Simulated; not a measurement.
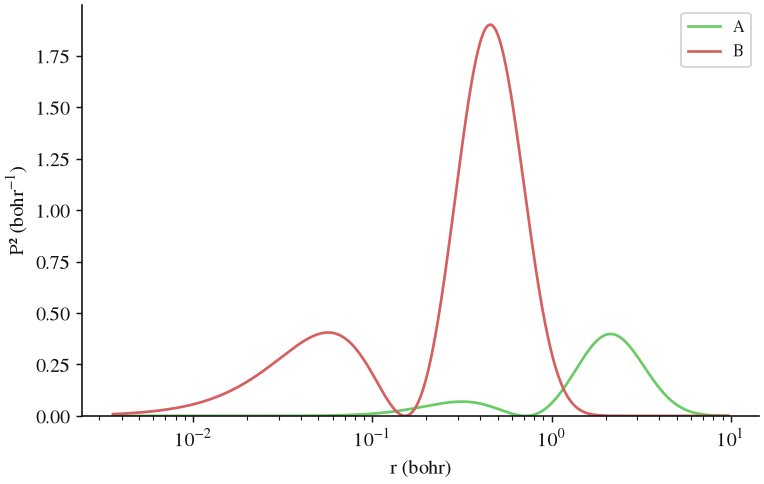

Atomic silicon (Si); electrons: [Ne] 3s1.5 3p2.5 (3p1/2: 2, 3p3/2: 0.5). Level of theory: Dirac Kohn-Sham, PBE, spin-unpolarised, spherical densities, finite nucleus. Computed with the in-house radial solver.

```
Z 14
configuration [Ne] 3s1.5 3p2.5 4s0 3d0 4p0 4f0
relativity Dirac
functional pbe,pbe
spin unpolarised
j_filling energy
nucleus finite rms 3.1224 fm
c 137.035999084
```

The run was one of a batch (task.json lists them), launched with:
```bash
python run_ks.py task.json out
```

The plot shows the radial probability densities P² (large components) of 2s and 3p1/2.

Which curve belongs to which orbital?

Answer. A is 3p1/2; B is 2s. 2s: outer maximum at 0.455 bohr, ⟨r⟩ = 0.568 bohr, 1 node, eigenvalue −140.3 eV; 3p1/2: outer maximum at 2.13 bohr, ⟨r⟩ = 2.74 bohr, 1 node, eigenvalue −4.39 eV.

Run time: the run behind this took 0.08 s (wall time) on one thread of Arm Neoverse V2. The host was shared with other jobs.
